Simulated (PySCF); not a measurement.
**HF/3-21G run of GeHF (SMILES [F][GeH])**

Aim: the vertical singlet–triplet gap of GeHF at HF/3-21G, from 2 runs. Input form: a Python script.

The calculation is run with PySCF 2.14.0.

**1. Starting point**

The species is GeHF (3 atoms), meant as a singlet with charge 0. As SMILES, `[F][GeH]`. The shape is that of a PBE0-D4/def2-TZVP optimisation.

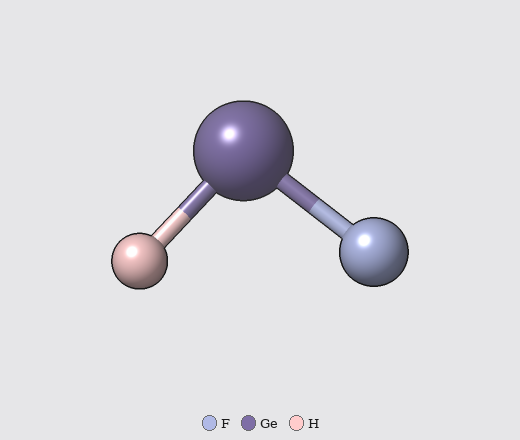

Viewed from a chosen angle; fluorine light blue, germanium purple, hydrogen pink.

**2. The energy at HF/3-21G**

calc.py reads:

```python
from pyscf import gto, scf

molecule = gto.M(
    atom='''
F      1.270085     1.913537     0.887604
Ge    -1.243251     0.368875    -0.634192
H     -0.047621    -2.405054    -0.278546
''',
    unit='bohr',
    max_memory=1860,
    verbose=4,
    basis='3-21g',
)

hf = scf.RHF(molecule)
hf.conv_tol = 1e-10
hf.kernel()
if not hf.converged:
    hf = hf.newton().run(hf.mo_coeff, hf.mo_occ)

energy = hf.e_tot
print('E(%s) = %.9f' % ('HF', energy))
```

Launch:

```bash
$ OMP_NUM_THREADS=1 python calc.py
```

The log of the run:

```text
PySCF version 2.14.0

[INPUT] num. atoms = 3
[INPUT] num. electrons = 42
[INPUT] charge = 0
[INPUT] spin (= nelec alpha-beta = 2S) = 0
[INPUT] symmetry False subgroup None
[INPUT] Mole.unit = bohr
[INPUT] Symbol           X                Y                Z      unit          X                Y                Z       unit  Magmom
[INPUT]  1 F      0.672100037931   1.012600172652   0.469699809121 AA    1.270085000000   1.913537000000   0.887604000000 Bohr   0.0
[INPUT]  2 Ge    -0.657900096654   0.195200243678  -0.335599953748 AA   -1.243251000000   0.368875000000  -0.634192000000 Bohr   0.0
[INPUT]  3 H     -0.025199947961  -1.272699767832  -0.147400195393 AA   -0.047621000000  -2.405054000000  -0.278546000000 Bohr   0.0

nuclear repulsion = 99.2126421525035
number of shells = 17
number of NR pGTOs = 72
number of NR cGTOs = 33
basis = 3-21g
ecp = {}

******** <class 'pyscf.scf.hf.RHF'> ********
method = RHF
initial guess = minao
damping factor = 0
level_shift factor = 0
DIIS = <class 'pyscf.scf.diis.CDIIS'>
diis_start_cycle = 1
diis_space = 8
diis_damp = 0
SCF conv_tol = 1e-10
SCF conv_tol_grad = None
SCF max_cycles = 50
direct_scf = True
direct_scf_tol = 1e-13
Set gradient conv threshold to 1e-05
Initial guess from minao.
init E= -2162.54598770568
  HOMO = -0.262198797960783  LUMO = -0.0803223918025506  gap/eV = 4.94911
cycle= 1 E= -2164.77617342001  delta_E= -2.23  |g|= 0.506  |ddm|= 1.48
  HOMO = -0.341344051502675  LUMO = 0.0115425023629001  gap/eV = 9.60253
cycle= 2 E= -2164.80799279675  delta_E= -0.0318  |g|= 0.343  |ddm|= 0.562
  HOMO = -0.349143267345569  LUMO = 0.0137171232025448  gap/eV = 9.87393
cycle= 3 E= -2164.82376450118  delta_E= -0.0158  |g|= 0.0226  |ddm|= 0.178
  HOMO = -0.348256991699067  LUMO = 0.0161612011788632  gap/eV = 9.91632
cycle= 4 E= -2164.82417607211  delta_E= -0.000412  |g|= 0.00586  |ddm|= 0.0607
  HOMO = -0.348354309057487  LUMO = 0.015662810114621  gap/eV = 9.90541
cycle= 5 E= -2164.82421215645  delta_E= -3.61e-05  |g|= 0.00142  |ddm|= 0.0194
  HOMO = -0.348364422919173  LUMO = 0.0156735825844354  gap/eV = 9.90598
cycle= 6 E= -2164.82421434248  delta_E= -2.19e-06  |g|= 0.000337  |ddm|= 0.00393
  HOMO = -0.348300607160504  LUMO = 0.0156878196812698  gap/eV = 9.90463
cycle= 7 E= -2164.82421445505  delta_E= -1.13e-07  |g|= 6.17e-05  |ddm|= 0.00086
  HOMO = -0.348306144533115  LUMO = 0.0156809232799979  gap/eV = 9.90459
cycle= 8 E= -2164.82421445768  delta_E= -2.63e-09  |g|= 6.83e-06  |ddm|= 0.000147
  HOMO = -0.348304960925599  LUMO = 0.0156818361232673  gap/eV = 9.90459
cycle= 9 E= -2164.82421445772  delta_E= -4.09e-11  |g|= 1.22e-06  |ddm|= 1.72e-05
  HOMO = -0.348305006467197  LUMO = 0.0156817617084046  gap/eV = 9.90458
Extra cycle  E= -2164.82421445773  delta_E= -5.91e-12  |g|= 4.34e-07  |ddm|= 2.37e-06
converged SCF energy = -2164.82421445773
E(HF) = -2164.824214458
```

Run time: 0.5 s. Hardware: 1 thread of Arm Neoverse V2, shared host; peak memory 0.1 GiB.

**3. The triplet, same level**

input.py reads:

```python
from pyscf import gto, scf

mol = gto.Mole()
mol.atom = [
    ('F', (0.672100, 1.012600, 0.469700)),
    ('Ge', (-0.657900, 0.195200, -0.335600)),
    ('H', (-0.025200, -1.272700, -0.147400)),
]
mol.basis = '3-21g'
mol.verbose = 4
mol.spin = 2
mol.max_memory = 1860
mol.build()

mf = scf.UHF(mol)
mf.conv_tol = 1e-10
mf.kernel()
if not mf.converged:
    mf = mf.newton().run(mf.mo_coeff, mf.mo_occ)

energy = mf.e_tot
print('E = %.10f Eh' % energy)
```

Launch:

```bash
$ OMP_NUM_THREADS=1 python input.py
```

The log of the run:

```text
PySCF version 2.14.0

[INPUT] num. atoms = 3
[INPUT] num. electrons = 42
[INPUT] charge = 0
[INPUT] spin (= nelec alpha-beta = 2S) = 2
[INPUT] symmetry False subgroup None
[INPUT] Mole.unit = angstrom
[INPUT] Symbol           X                Y                Z      unit          X                Y                Z       unit  Magmom
[INPUT]  1 F      0.672100000000   1.012600000000   0.469700000000 AA    1.270084928320   1.913536673735   0.887604360708 Bohr   0.0
[INPUT]  2 Ge    -0.657900000000   0.195200000000  -0.335600000000 AA   -1.243250817351   0.368874539515  -0.634192087404 Bohr   0.0
[INPUT]  3 H     -0.025200000000  -1.272700000000  -0.147400000000 AA   -0.047621098339  -2.405054438734  -0.278545630761 Bohr   0.0

nuclear repulsion = 99.212640404302
number of shells = 17
number of NR pGTOs = 72
number of NR cGTOs = 33
basis = 3-21g
ecp = {}

******** <class 'pyscf.scf.uhf.UHF'> ********
method = UHF
initial guess = minao
damping factor = 0
level_shift factor = 0
DIIS = <class 'pyscf.scf.diis.CDIIS'>
diis_start_cycle = 1
diis_space = 8
diis_damp = 0
SCF conv_tol = 1e-10
SCF conv_tol_grad = None
SCF max_cycles = 50
direct_scf = True
direct_scf_tol = 1e-13
number electrons alpha = 22  beta = 20
Set gradient conv threshold to 1e-05
init E= -2162.54598767312
[... the frontier-level lines of each cycle are left out ...]


cycle= 1 E= -2164.70389741058  delta_E= -2.16  |g|= 0.364  |ddm|= 1.14
cycle= 2 E= -2164.74729342896  delta_E= -0.0434  |g|= 0.239  |ddm|= 0.426
cycle= 3 E= -2164.76348885982  delta_E= -0.0162  |g|= 0.0278  |ddm|= 0.122
cycle= 4 E= -2164.76507698815  delta_E= -0.00159  |g|= 0.00904  |ddm|= 0.0719
cycle= 5 E= -2164.76535543654  delta_E= -0.000278  |g|= 0.00478  |ddm|= 0.0305
cycle= 6 E= -2164.76546100019  delta_E= -0.000106  |g|= 0.0028  |ddm|= 0.0209
cycle= 7 E= -2164.76550667077  delta_E= -4.57e-05  |g|= 0.00104  |ddm|= 0.019
cycle= 8 E= -2164.7655118154  delta_E= -5.14e-06  |g|= 0.00035  |ddm|= 0.00679
cycle= 9 E= -2164.76551219115  delta_E= -3.76e-07  |g|= 9.76e-05  |ddm|= 0.00182
cycle= 10 E= -2164.76551221544  delta_E= -2.43e-08  |g|= 4.58e-05  |ddm|= 0.00033
cycle= 11 E= -2164.76551222219  delta_E= -6.75e-09  |g|= 1.34e-05  |ddm|= 0.000176
cycle= 12 E= -2164.7655122227  delta_E= -5.04e-10  |g|= 2.91e-06  |ddm|= 5.29e-05
cycle= 13 E= -2164.76551222271  delta_E= -1.46e-11  |g|= 8.65e-07  |ddm|= 8.98e-06
Extra cycle  E= -2164.76551222271  delta_E= -9.09e-13  |g|= 4.82e-07  |ddm|= 1.36e-06
converged SCF energy = -2164.76551222271  <S^2> = 2.010244  2S+1 = 3.0068216
E = -2164.7655122227 Eh
```

It took 0.52 s on 1 thread of Arm Neoverse V2, shared host; peak memory 0.1 GiB.

**4. What came out**

At HF/3-21G:

| quantity | value |
| --- | --- |
| singlet: total energy | -2164.82421 Eh |
| singlet: dipole moment | 2.04 D |
| singlet: HOMO energy | -9.48 eV |
| singlet: LUMO energy | 0.43 eV |
| singlet: HOMO–LUMO gap | 9.90 eV |
| triplet: total energy | -2164.76551 Eh |
| triplet: dipole moment | 3.11 D |
| triplet: HOMO energy (highest over α and β) | -7.73 eV |
| triplet: LUMO energy (lowest over α and β) | -0.91 eV |
| triplet: ⟨S²⟩ | 2.010 |
| vertical energy of the triplet above the singlet | 1.597 eV |

What this shows: At this shape the triplet lies 1.60 eV (154 kJ/mol) above the singlet. Mulliken charges (singlet) run from -0.55 on F1 to +0.85 on Ge2; they depend strongly on the basis. Mulliken charges (triplet) run from -0.54 on F1 to +0.63 on Ge2; they depend strongly on the basis.
